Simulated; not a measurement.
# V_N in AlN by PBEsol and r²SCAN

An N vacancy (V_N) in AlN (F4̄3m), in a supercell of 54 atoms, run with PBEsol and with r²SCAN, both on r²SCAN geometries. Chemical potentials are those of the pure elements in each functional. For N this is the N-rich limit, where the defect costs the most; other conditions shift all charge states alike. Each panel has its own valence edge at zero. The table lists the levels that lie inside the gap in both.

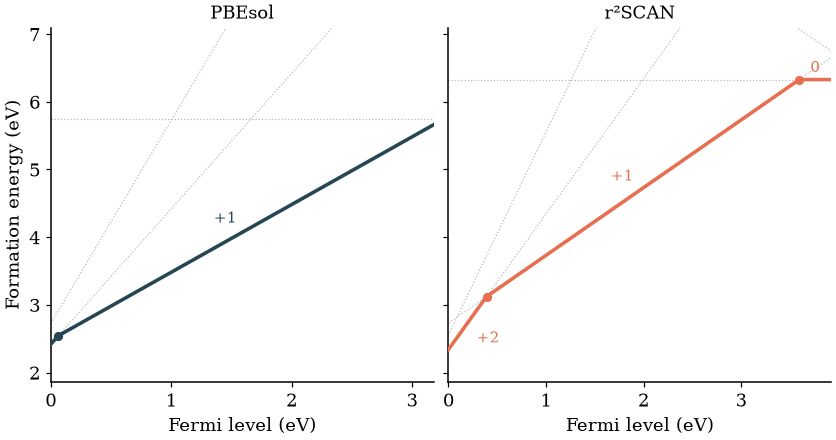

| level above the valence edge (eV) | PBEsol | r²SCAN |
| --- | --- | --- |
| ε(+2/+1) | 0.06 | 0.39 |
| gap | 3.18 | 3.93 |

The gap opens from 3.18 eV in PBEsol to 3.93 eV in r²SCAN. Through the gap the lowest state goes +2 → +1 in PBEsol and +2 → +1 → 0 in r²SCAN. ε(+2/+1) moves up by 0.33 eV, counted from each one's valence edge. Charge states from +3 to −1 were run. Charges whose carriers would sit in a band of the host aren't drawn. Levels within about 0.2 eV of a band edge can't be told from shallow ones in a cell of 54 atoms. Dotted lines continue the other charge states. The host's structure is taken as given; whether AlN has it at room conditions isn't tested.

Unless a measurement is named, the values are calculated.

Measured cost of this study's runs, whether or not they are used above, all on 4 threads of Arm Neoverse V1, shared host:

| run | level | formula | atoms | charge | k-mesh | cutoff | runs | wall time |
| --- | --- | --- | --- | --- | --- | --- | --- | --- |
| relaxation of atoms | r2SCAN | Al27N26 | 53 | -1 to +3 | 1×1×1 | 500 eV | 3 | 50 to 76 s each |
| relaxation of atoms | r2SCAN, spin-polarised | Al27N26 | 53 | 0 to +2 | 1×1×1 | 500 eV | 2 | 2.5 to 3.1 min each |
| relaxation of atoms and bands | r2SCAN | AlN | 2 | 0 | 3×3×3 | 500 eV | 1 | 2.4 s |
| SCF, from a saved state | r2SCAN | Al27N26 | 53 | -1 to +3 | 2×2×2 | 500 eV | 3 | 45 to 50 s each |
| SCF, from a saved state | r2SCAN, spin-polarised | Al27N26 | 53 | 0 | 2×2×2 | 500 eV | 4 | 1.8 to 14 min each |
| SCF and fields at the nuclei, from a saved state | r2SCAN, spin-polarised | Al27N26 | 53 | 0 to +2 | 2×2×2 | 500 eV | 2 | 1.9 to 2.1 min each |
| SCF and bands | r2SCAN | AlN | 2 | 0 | 6×6×6 | 500 eV | 1 | 1.8 s |
| place-levels (post-processing) | r2SCAN | Al27N26 | 53 | 0 | – | – | 1 | 0.61 s |
| SCF | PBEsol | Al27N26 | 53 | -1 to +3 | 2×2×2 | 420 eV | 3 | 27 to 32 s each |
| SCF and fields at the nuclei | PBEsol, spin-polarised | Al27N26 | 53 | 0 to +2 | 2×2×2 | 420 eV | 2 | 68 to 69 s each |
| SCF | PBEsol | AlN | 54 | 0 | 2×2×2 | 420 eV | 1 | 12 s |
| SCF and bands | PBEsol | AlN | 2 | 0 | 11×11×11 | 420 eV | 1 | 1.8 s |
| place-levels (post-processing) | PBEsol | Al27N26 | 53 | 0 | – | – | 1 | 0.36 s |

Each time is that of one step. Some steps read the files of earlier runs, which need not all be listed here.
